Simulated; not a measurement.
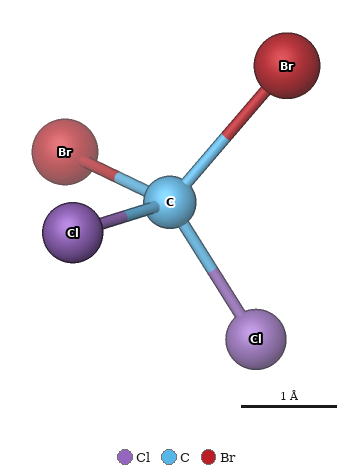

The structure as given in the input (ball-and-stick view, seen at a tilt). Bond lengths as drawn: Br–C 1.94 Å and C–Cl 1.76 Å.

**Single-point calculation of CBr$_{2}$Cl$_{2}$**

System: CBr$_{2}$Cl$_{2}$, SMILES ClC(Cl)(Br)Br.
Method: wB97X/6-31G*, RKS.

The geometry comes from this level: PBE0-D4/def2-TZVP.

Input file:
```yaml
crystal:
  periodic: [false, false, false]
  atoms:
    - {symbol: Cl, position_ang: [0.575900, -0.931900, 1.411700]}
    - {symbol: C, position_ang: [-0.009600, -0.014800, 0.034300]}
    - {symbol: Cl, position_ang: [-1.436900, 0.900100, 0.488900]}
    - {symbol: Br, position_ang: [-0.454900, -1.231600, -1.410000]}
    - {symbol: Br, position_ang: [1.375400, 1.204500, -0.566200]}
basis:
  gaussian: {orbitals: 6-31G_st_-spherical.json}
accuracy: high
hamiltonian: {xc: {name: wB97X}}
output: {orbitals: {seedname: orbitals}}
```

Run on 1 thread of Arm Neoverse V1, 24 GiB of memory available, shared host.

Command:
```bash
dft run input.yaml --threads 1 --pin off --max-ram 3480MiB --events-out events.jsonl --progress --plain --runs-dir runs
```

Output:
```
Functional definition: wB97X
  name "wB97X"
  parameter omega = 0.3/bohr
  parameter cx = 0.157706
  parameter cx1 = 0.726479
  parameter cx2 = 1.04760
  parameter cx3 = -5.70635
  parameter cx4 = 13.2794
  parameter css1 = -4.33879
  parameter css2 = 18.2308
  parameter css3 = -31.7430
  parameter css4 = 17.2901
  parameter cos1 = 2.37031
  parameter cos2 = -11.3995
  parameter cos3 = 6.58405
  parameter cos4 = -3.78132
  exchange = spin_sum(e_x_unif_sr(omega)*poly(b97_u_x, 1 - cx, cx1, cx2, cx3, cx4)) + cx*exact_x_sr(omega)
      + exact_x_lr(omega)
  correlation = spin_sum(e_c_pw_same_spin*poly(b97_u_same, 1, css1, css2, css3, css4))
      + integral(e_c_pw_opposite_spin*poly(b97_u_opposite, 1, cos1, cos2, cos3, cos4))
2282 factors; integrals over basis functions are off by at most 3.8e-9 eV
386 factors; integrals over basis functions are off by at most 1.3e-9 eV
mean field evaluation 1: about -166153.7221 eV, gradient 3.6e1 eV
mean field evaluation 2: about -166151.4115 eV, gradient 5.2e1 eV
mean field evaluation 4: about -166157.1289 eV, gradient 9.8e-1 eV
mean field evaluation 8: about -166157.2435 eV, gradient 2.9e-2 eV
mean field evaluation 16: about -166157.2435 eV, gradient 1.0e-5 eV
mean field -166157.24350126 eV, -6106.1660732466 hartree, gradient 2.2e-8 eV, S^2 0.000000; 0 other end points of the search recorded, 0 dependent functions left out
reference -166157.24349889 eV, -6106.1660731596 hartree; 55, 55 occupied and 59, 59 virtual orbitals, 2282 factors
Total energy: -166157.24349889 eV, -6106.1660731596 hartree
```

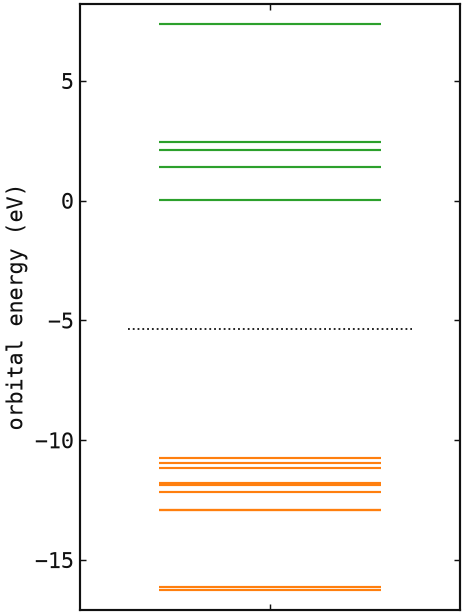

Orbital energies near the frontier; the dotted line parts filled from empty levels, and levels within 0.02 eV of each other stand side by side. Highest filled −10.74 eV, lowest empty 0.04 eV, 10.78 eV apart.

Key numbers:

| quantity | value |
| --- | --- |
| outcome | converged |
| total energy | −6106.166073 hartree |
| basis functions | 114 |
| SCF solution under orbital rotations | stable |
| HOMO | −10.74 eV |
| LUMO | 0.04 eV |
| wall time | 59 s |
| peak memory | 0.82 GiB |
